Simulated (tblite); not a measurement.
**Run report: C4H4F2, geometry relaxation**

- system: C4H4F2
- method: GFN2-xTB geometry optimisation, gas phase (tblite 0.8.0)

It belongs to a series of runs on one base structure; here: constitutional isomer.

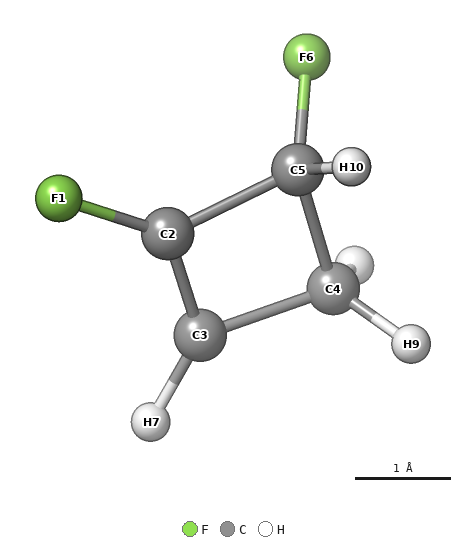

Figure 1. The starting structure (ball-and-stick view, seen at a tilt; atoms are numbered from 1 in the order of the input). Bond lengths as drawn: C–C 1.32 to 1.56 Å, C–F 1.35 to 1.36 Å and C–H 1.08 to 1.10 Å.

### Input file
```
{"job": {"kind": "relax", "xc": "GFN2-xTB", "basis": "xTB"}, "charge": 0, "multiplicity": 1}
F      2.386200    -0.660200    -0.013400
C      1.082900    -0.280800    -0.099800
C      0.310300     0.084800    -1.111600
C     -0.915300     0.291800    -0.252000
C     -0.009400    -0.098700     0.958600
F     -0.427700    -1.172000     1.665500
H      0.470000     0.192800    -2.186200
H     -1.738400    -0.404400    -0.413900
H     -1.314000     1.298100    -0.196700
H      0.164300     0.753200     1.627000
```

The first line tells a small driver script what to run in tblite; the rest is the geometry in Å.

Run on 1 CPU thread, shared host.

Run as:
```bash
OMP_NUM_THREADS=1 python <driver script> task.json out
```

### Output
```
step      E/eV     max force
  0    -544.38931    1.103
  1    -544.41869    0.880
  2    -544.43430    0.379
  3    -544.44221    0.266
  4    -544.44866    0.154
  5    -544.45152    0.165
  6    -544.45437    0.126
  7    -544.45541    0.086
  8    -544.45612    0.064
  9    -544.45660    0.066
 10    -544.45700    0.060
 11    -544.45726    0.038
 12    -544.45739    0.025
 13    -544.45744    0.022
 14    -544.45748    0.018
 15    -544.45752    0.014
 16    -544.45754    0.017
 17    -544.45756    0.015
 18    -544.45758    0.011
 19    -544.45759    0.013
 20    -544.45761    0.008
```

### Trajectory as extended XYZ (Å, eV, eV/Å), 21 frames, from step=0 to step=20
```
10
Properties=species:S:1:pos:R:3:forces:R:3 step=0 energy=-544.38931
F     2.3862   -0.6602   -0.0134   -1.0520   0.3220   0.0740
C     1.0829   -0.2808   -0.0998    0.2510  -0.4240   0.3980
C     0.3103    0.0848   -1.1116   -0.0220   0.0700  -0.7870
C    -0.9153    0.2918   -0.2520    0.1740  -0.3290   0.1540
C    -0.0094   -0.0987    0.9586    0.4060   0.6390  -0.6980
F    -0.4277   -1.1720    1.6655    0.1030  -0.1390   0.1460
H     0.4700    0.1928   -2.1862   -0.0830   0.0180   0.6070
H    -1.7384   -0.4044   -0.4139    0.1500  -0.0410  -0.0490
H    -1.3140    1.2981   -0.1967    0.0300   0.1620  -0.0990
H     0.1643    0.7532    1.6270    0.0420  -0.2800   0.2550
10
Properties=species:S:1:pos:R:3:forces:R:3 step=1 energy=-544.41869
F     2.3711   -0.6556   -0.0124   -0.4120   0.1220   0.1610
C     1.0865   -0.2869   -0.0941   -0.6840   0.0650  -0.5500
C     0.3100    0.0858   -1.1229    0.2920  -0.2520   0.6140
C    -0.9128    0.2871   -0.2498    0.1340   0.0320  -0.0940
C    -0.0036   -0.0895    0.9487    0.1980   0.1140  -0.2010
F    -0.4263   -1.1740    1.6676    0.2120   0.1540  -0.0590
H     0.4689    0.1931   -2.1775   -0.0050   0.0670   0.0160
H    -1.7363   -0.4050   -0.4146    0.1170  -0.0850  -0.0180
H    -1.3136    1.3004   -0.1982    0.0850  -0.0280  -0.1000
H     0.1649    0.7492    1.6306    0.0630  -0.1890   0.2330
10
Properties=species:S:1:pos:R:3:forces:R:3 step=2 energy=-544.43430
F     2.3585   -0.6518   -0.0096   -0.1720   0.0420   0.1600
C     1.0783   -0.2887   -0.0994   -0.1850  -0.0710  -0.0360
C     0.3140    0.0827   -1.1192   -0.1930  -0.0220  -0.0600
C    -0.9097    0.2855   -0.2502   -0.0270   0.1850  -0.1470
C     0.0018   -0.0838    0.9413   -0.0130  -0.1170   0.1960
F    -0.4226   -1.1726    1.6677    0.2470   0.2440  -0.1510
H     0.4683    0.1941   -2.1734    0.0160   0.0520  -0.0240
H    -1.7337   -0.4065   -0.4152    0.1260  -0.0820  -0.0030
H    -1.3122    1.3011   -0.2002    0.1080  -0.0970  -0.1110
H     0.1661    0.7447    1.6356    0.0930  -0.1340   0.1770
10
Properties=species:S:1:pos:R:3:forces:R:3 step=3 energy=-544.44221
F     2.3495   -0.6492   -0.0057    0.0050  -0.0220   0.1510
C     1.0726   -0.2912   -0.1014   -0.0990  -0.0430   0.0420
C     0.3121    0.0813   -1.1200   -0.2290   0.0220  -0.1340
C    -0.9089    0.2876   -0.2526   -0.0620   0.0710  -0.0610
C     0.0041   -0.0829    0.9411   -0.0880  -0.0260   0.1350
F    -0.4168   -1.1681    1.6653    0.1700   0.0900  -0.0700
H     0.4682    0.1954   -2.1715    0.0200   0.0470  -0.1010
H    -1.7303   -0.4085   -0.4155    0.1130  -0.0580   0.0020
H    -1.3097    1.2998   -0.2030    0.0600   0.0000  -0.1090
H     0.1682    0.7404    1.6408    0.1100  -0.0810   0.1450
10
Properties=species:S:1:pos:R:3:forces:R:3 step=4 energy=-544.44866
F     2.3407   -0.6472    0.0014    0.0710  -0.0560   0.1180
C     1.0640   -0.2942   -0.1031    0.0320   0.0120   0.0220
C     0.3062    0.0801   -1.1228   -0.0990   0.0130  -0.1170
C    -0.9091    0.2899   -0.2556   -0.0900  -0.0020   0.0560
C     0.0047   -0.0809    0.9420   -0.1130   0.0860   0.0120
F    -0.4079   -1.1631    1.6623    0.0500  -0.1170   0.0470
H     0.4685    0.1978   -2.1719    0.0040   0.0350  -0.1370
H    -1.7246   -0.4116   -0.4158    0.0400  -0.0540   0.0040
H    -1.3064    1.2996   -0.2082   -0.0080   0.0950  -0.1020
H     0.1727    0.7344    1.6492    0.1140  -0.0120   0.0950
10
Properties=species:S:1:pos:R:3:forces:R:3 step=5 energy=-544.45152
F     2.3373   -0.6471    0.0068    0.0520  -0.0550   0.0890
C     1.0601   -0.2953   -0.1043    0.0540   0.0520   0.0040
C     0.3025    0.0794   -1.1253   -0.0060   0.0000  -0.0690
C    -0.9106    0.2912   -0.2561   -0.0620  -0.0120   0.0660
C     0.0033   -0.0786    0.9424   -0.0690   0.0730  -0.0210
F    -0.4029   -1.1626    1.6617    0.0040  -0.1520   0.0630
H     0.4687    0.1995   -2.1744   -0.0160   0.0220  -0.1060
H    -1.7213   -0.4141   -0.4159   -0.0120  -0.0520   0.0090
H    -1.3050    1.3009   -0.2124   -0.0420   0.1130  -0.0920
H     0.1768    0.7313    1.6548    0.0980   0.0100   0.0580
10
Properties=species:S:1:pos:R:3:forces:R:3 step=6 energy=-544.45437
F     2.3343   -0.6481    0.0146   -0.0060  -0.0370   0.0460
C     1.0567   -0.2951   -0.1058    0.0520   0.0830   0.0000
C     0.2986    0.0784   -1.1289    0.0720  -0.0060   0.0040
C    -0.9134    0.2929   -0.2556   -0.0110  -0.0030   0.0210
C     0.0007   -0.0752    0.9429    0.0190   0.0060  -0.0160
F    -0.3971   -1.1649    1.6620   -0.0230  -0.1040   0.0280
H     0.4684    0.2018   -2.1791   -0.0410   0.0010  -0.0330
H    -1.7182   -0.4181   -0.4158   -0.0560  -0.0270   0.0210
H    -1.3043    1.3046   -0.2190   -0.0660   0.0790  -0.0730
H     0.1832    0.7281    1.6622    0.0590   0.0080   0.0010
10
Properties=species:S:1:pos:R:3:forces:R:3 step=7 energy=-544.45541
F     2.3336   -0.6492    0.0182   -0.0260  -0.0240   0.0280
C     1.0566   -0.2934   -0.1062    0.0300   0.0720   0.0100
C     0.2982    0.0781   -1.1303    0.0630   0.0030   0.0300
C    -0.9148    0.2937   -0.2552    0.0140   0.0070  -0.0120
C    -0.0002   -0.0742    0.9433    0.0480  -0.0260  -0.0030
F    -0.3954   -1.1674    1.6625   -0.0140  -0.0420  -0.0130
H     0.4676    0.2027   -2.1817   -0.0460  -0.0080   0.0100
H    -1.7181   -0.4200   -0.4153   -0.0470   0.0000   0.0270
H    -1.3052    1.3072   -0.2228   -0.0560   0.0250  -0.0600
H     0.1867    0.7272    1.6648    0.0350  -0.0080  -0.0190
10
Properties=species:S:1:pos:R:3:forces:R:3 step=8 energy=-544.45612
F     2.3330   -0.6506    0.0210   -0.0240  -0.0150   0.0190
C     1.0574   -0.2910   -0.1059    0.0110   0.0420   0.0160
C     0.2989    0.0782   -1.1308    0.0260   0.0170   0.0350
C    -0.9155    0.2943   -0.2551    0.0230   0.0100  -0.0250
C     0.0001   -0.0742    0.9437    0.0400  -0.0280   0.0040
F    -0.3948   -1.1699    1.6625    0.0020   0.0100  -0.0460
H     0.4662    0.2030   -2.1832   -0.0410  -0.0120   0.0360
H    -1.7190   -0.4210   -0.4144   -0.0180   0.0280   0.0290
H    -1.3070    1.3093   -0.2263   -0.0350  -0.0280  -0.0460
H     0.1895    0.7265    1.6659    0.0160  -0.0220  -0.0230
10
Properties=species:S:1:pos:R:3:forces:R:3 step=9 energy=-544.45660
F     2.3323   -0.6518    0.0232   -0.0060  -0.0100   0.0150
C     1.0584   -0.2886   -0.1053    0.0020   0.0090   0.0140
C     0.2999    0.0786   -1.1305   -0.0070   0.0230   0.0260
C    -0.9155    0.2948   -0.2554    0.0200   0.0070  -0.0170
C     0.0009   -0.0745    0.9439    0.0130  -0.0100   0.0020
F    -0.3944   -1.1715    1.6617    0.0120   0.0300  -0.0580
H     0.4644    0.2030   -2.1834   -0.0300  -0.0120   0.0390
H    -1.7200   -0.4211   -0.4133    0.0070   0.0400   0.0270
H    -1.3088    1.3102   -0.2295   -0.0160  -0.0540  -0.0340
H     0.1917    0.7257    1.6661    0.0040  -0.0230  -0.0140
10
Properties=species:S:1:pos:R:3:forces:R:3 step=10 energy=-544.45700
F     2.3315   -0.6531    0.0255    0.0150  -0.0070   0.0100
C     1.0592   -0.2864   -0.1046    0.0010  -0.0190   0.0060
C     0.3006    0.0794   -1.1299   -0.0240   0.0210   0.0110
C    -0.9152    0.2953   -0.2559    0.0110   0.0030   0.0020
C     0.0018   -0.0748    0.9439   -0.0140   0.0150  -0.0040
F    -0.3938   -1.1725    1.6599    0.0130   0.0260  -0.0530
H     0.4623    0.2027   -2.1829   -0.0170  -0.0080   0.0260
H    -1.7206   -0.4205   -0.4117    0.0220   0.0360   0.0200
H    -1.3108    1.3100   -0.2330   -0.0030  -0.0530  -0.0190
H     0.1938    0.7245    1.6662   -0.0040  -0.0130   0.0000
10
Properties=species:S:1:pos:R:3:forces:R:3 step=11 energy=-544.45726
F     2.3310   -0.6540    0.0274    0.0240  -0.0040   0.0050
C     1.0597   -0.2852   -0.1041    0.0030  -0.0300  -0.0010
C     0.3008    0.0802   -1.1292   -0.0190   0.0100   0.0000
C    -0.9147    0.2956   -0.2561    0.0020   0.0000   0.0150
C     0.0023   -0.0746    0.9437   -0.0200   0.0270  -0.0070
F    -0.3930   -1.1728    1.6578    0.0050   0.0080  -0.0370
H     0.4605    0.2024   -2.1821   -0.0070  -0.0050   0.0060
H    -1.7206   -0.4195   -0.4103    0.0210   0.0190   0.0120
H    -1.3122    1.3090   -0.2359    0.0000  -0.0280  -0.0060
H     0.1952    0.7234    1.6664   -0.0080   0.0020   0.0130
10
Properties=species:S:1:pos:R:3:forces:R:3 step=12 energy=-544.45739
F     2.3310   -0.6545    0.0284    0.0180  -0.0010   0.0000
C     1.0598   -0.2852   -0.1040    0.0040  -0.0230  -0.0040
C     0.3006    0.0808   -1.1288   -0.0040  -0.0020  -0.0040
C    -0.9144    0.2958   -0.2560    0.0000   0.0010   0.0140
C     0.0023   -0.0740    0.9434   -0.0080   0.0230  -0.0040
F    -0.3926   -1.1727    1.6560   -0.0040  -0.0060  -0.0220
H     0.4595    0.2022   -2.1815   -0.0030  -0.0030  -0.0060
H    -1.7202   -0.4187   -0.4094    0.0100   0.0000   0.0070
H    -1.3129    1.3080   -0.2374   -0.0040  -0.0010   0.0010
H     0.1957    0.7229    1.6668   -0.0090   0.0110   0.0170
10
Properties=species:S:1:pos:R:3:forces:R:3 step=13 energy=-544.45744
F     2.3314   -0.6547    0.0288    0.0080   0.0010  -0.0030
C     1.0599   -0.2856   -0.1040    0.0030  -0.0110  -0.0030
C     0.3004    0.0809   -1.1286    0.0060  -0.0080  -0.0030
C    -0.9142    0.2959   -0.2557    0.0010   0.0040   0.0060
C     0.0022   -0.0733    0.9433    0.0050   0.0110   0.0010
F    -0.3924   -1.1727    1.6548   -0.0080  -0.0090  -0.0140
H     0.4590    0.2021   -2.1814   -0.0020  -0.0030  -0.0080
H    -1.7199   -0.4184   -0.4089    0.0030  -0.0090   0.0060
H    -1.3132    1.3075   -0.2380   -0.0060   0.0130   0.0030
H     0.1957    0.7228    1.6673   -0.0090   0.0120   0.0160
10
Properties=species:S:1:pos:R:3:forces:R:3 step=14 energy=-544.45748
F     2.3318   -0.6548    0.0290   -0.0010   0.0020  -0.0050
C     1.0600   -0.2861   -0.1041    0.0020   0.0010  -0.0010
C     0.3004    0.0809   -1.1286    0.0090  -0.0100  -0.0010
C    -0.9141    0.2961   -0.2555    0.0020   0.0060  -0.0030
C     0.0022   -0.0727    0.9432    0.0130   0.0000   0.0040
F    -0.3925   -1.1729    1.6538   -0.0090  -0.0070  -0.0090
H     0.4587    0.2019   -2.1815   -0.0020  -0.0040  -0.0060
H    -1.7196   -0.4183   -0.4085    0.0010  -0.0120   0.0060
H    -1.3135    1.3075   -0.2383   -0.0060   0.0160   0.0040
H     0.1955    0.7231    1.6679   -0.0080   0.0070   0.0110
10
Properties=species:S:1:pos:R:3:forces:R:3 step=15 energy=-544.45752
F     2.3322   -0.6549    0.0290   -0.0070   0.0020  -0.0060
C     1.0602   -0.2865   -0.1042    0.0000   0.0120   0.0010
C     0.3006    0.0807   -1.1286    0.0060  -0.0090   0.0000
C    -0.9140    0.2964   -0.2553    0.0040   0.0070  -0.0080
C     0.0024   -0.0722    0.9433    0.0120  -0.0060   0.0050
F    -0.3928   -1.1731    1.6526   -0.0080  -0.0020  -0.0050
H     0.4583    0.2017   -2.1817   -0.0020  -0.0060  -0.0030
H    -1.7193   -0.4185   -0.4079    0.0030  -0.0090   0.0060
H    -1.3140    1.3077   -0.2385   -0.0020   0.0120   0.0030
H     0.1952    0.7234    1.6686   -0.0060   0.0000   0.0050
10
Properties=species:S:1:pos:R:3:forces:R:3 step=16 energy=-544.45754
F     2.3324   -0.6549    0.0290   -0.0080   0.0010  -0.0050
C     1.0604   -0.2866   -0.1041    0.0000   0.0170   0.0020
C     0.3007    0.0804   -1.1286    0.0010  -0.0040  -0.0010
C    -0.9138    0.2967   -0.2552    0.0030   0.0050  -0.0070
C     0.0028   -0.0719    0.9434    0.0050  -0.0060   0.0030
F    -0.3932   -1.1734    1.6516   -0.0050   0.0020  -0.0020
H     0.4580    0.2014   -2.1819    0.0000  -0.0080   0.0000
H    -1.7190   -0.4187   -0.4073    0.0060  -0.0040   0.0060
H    -1.3143    1.3081   -0.2386    0.0030   0.0050   0.0020
H     0.1948    0.7237    1.6693   -0.0050  -0.0070   0.0020
10
Properties=species:S:1:pos:R:3:forces:R:3 step=17 energy=-544.45756
F     2.3324   -0.6550    0.0289   -0.0040   0.0000  -0.0040
C     1.0606   -0.2863   -0.1041    0.0000   0.0150   0.0020
C     0.3009    0.0801   -1.1287   -0.0040   0.0010  -0.0010
C    -0.9137    0.2970   -0.2553    0.0020   0.0020  -0.0020
C     0.0031   -0.0717    0.9435   -0.0040  -0.0020   0.0000
F    -0.3935   -1.1736    1.6508   -0.0020   0.0020   0.0000
H     0.4578    0.2010   -2.1820    0.0010  -0.0090   0.0000
H    -1.7186   -0.4189   -0.4068    0.0080   0.0010   0.0050
H    -1.3146    1.3084   -0.2387    0.0070  -0.0010   0.0010
H     0.1945    0.7237    1.6698   -0.0030  -0.0100   0.0000
10
Properties=species:S:1:pos:R:3:forces:R:3 step=18 energy=-544.45758
F     2.3323   -0.6550    0.0287    0.0000   0.0000  -0.0030
C     1.0608   -0.2858   -0.1040    0.0000   0.0100   0.0000
C     0.3010    0.0799   -1.1287   -0.0060   0.0060  -0.0020
C    -0.9135    0.2974   -0.2554    0.0000  -0.0010   0.0030
C     0.0033   -0.0716    0.9436   -0.0100   0.0030  -0.0030
F    -0.3939   -1.1737    1.6501    0.0000   0.0020   0.0000
H     0.4576    0.2004   -2.1821    0.0020  -0.0090   0.0000
H    -1.7182   -0.4191   -0.4062    0.0070   0.0040   0.0030
H    -1.3146    1.3087   -0.2387    0.0080  -0.0050   0.0000
H     0.1942    0.7235    1.6703   -0.0020  -0.0090   0.0010
10
Properties=species:S:1:pos:R:3:forces:R:3 step=19 energy=-544.45759
F     2.3322   -0.6550    0.0285    0.0040   0.0010  -0.0010
C     1.0609   -0.2850   -0.1039    0.0010   0.0030  -0.0010
C     0.3009    0.0798   -1.1288   -0.0050   0.0090  -0.0010
C    -0.9133    0.2977   -0.2555   -0.0020  -0.0030   0.0070
C     0.0033   -0.0714    0.9436   -0.0110   0.0060  -0.0040
F    -0.3943   -1.1739    1.6494    0.0010   0.0000   0.0000
H     0.4574    0.1997   -2.1823    0.0030  -0.0080  -0.0010
H    -1.7176   -0.4193   -0.4056    0.0030   0.0040   0.0010
H    -1.3145    1.3089   -0.2388    0.0080  -0.0050  -0.0010
H     0.1937    0.7232    1.6708    0.0000  -0.0060   0.0020
10
Properties=species:S:1:pos:R:3:forces:R:3 step=20 energy=-544.45761
F     2.3322   -0.6550    0.0282    0.0040   0.0020  -0.0010
C     1.0610   -0.2844   -0.1039    0.0000  -0.0020  -0.0010
C     0.3008    0.0798   -1.1289   -0.0020   0.0080   0.0000
C    -0.9131    0.2979   -0.2554   -0.0030  -0.0030   0.0050
C     0.0032   -0.0712    0.9436   -0.0060   0.0050  -0.0020
F    -0.3945   -1.1739    1.6489    0.0020  -0.0020   0.0000
H     0.4574    0.1990   -2.1824    0.0020  -0.0070  -0.0020
H    -1.7171   -0.4194   -0.4051   -0.0030   0.0030  -0.0010
H    -1.3143    1.3090   -0.2388    0.0050  -0.0020  -0.0010
H     0.1934    0.7228    1.6713    0.0000  -0.0020   0.0040
```

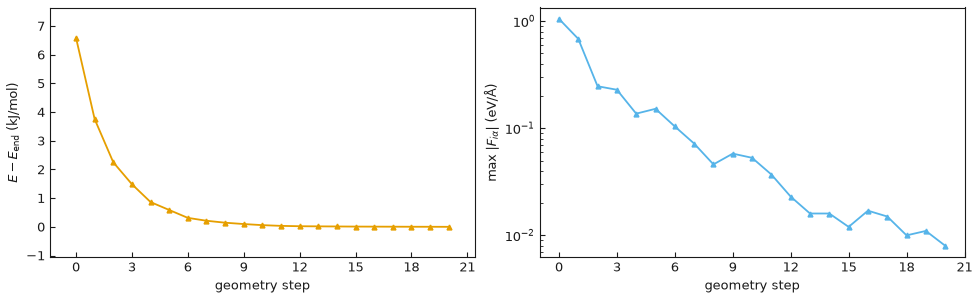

Figure 2. Progress of the relaxation, step by step (steps are counted from 0).

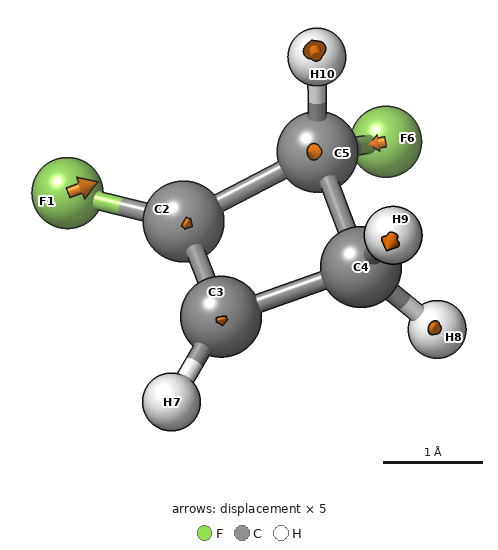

Figure 3. The starting structure with the displacements as orange arrows, magnified 5 times (ball-and-stick view, seen at a tilt). The two geometries are laid on each other by the best rigid fit. Over 20 geometry steps the energy falls by 6.59 kJ/mol. The largest force component goes from 1.1 to 0.008 eV/Å. The atom that moves furthest after the best rigid fit is F1 (0.068 Å). Largest moves by element: F 0.068 Å, H 0.061 Å, C 0.034 Å. Among the contacts that change: F1–C2 1.360 → 1.331 Å, C2–C5 1.532 → 1.504 Å, C3–H7 1.092 → 1.072 Å, C5–F6 1.352 → 1.368 Å. Among the angles that change: C4–C5–H10 111.7° → 116.3°, F6–C5–H10 110.3° → 107.0°, C2–C5–H10 113.6° → 116.4°. (Atoms are counted from 1 in the order of the input.)

### Key numbers

```csv
quantity,value
outcome,converged
total energy,−544.4576 eV
peak memory,0.18 GiB
```

The GFN2-xTB geometry optimisation behind this (10 atoms in its input) took 0.21 s of wall time on one thread of Intel Xeon at 2.5 GHz. The machine was shared with other jobs.
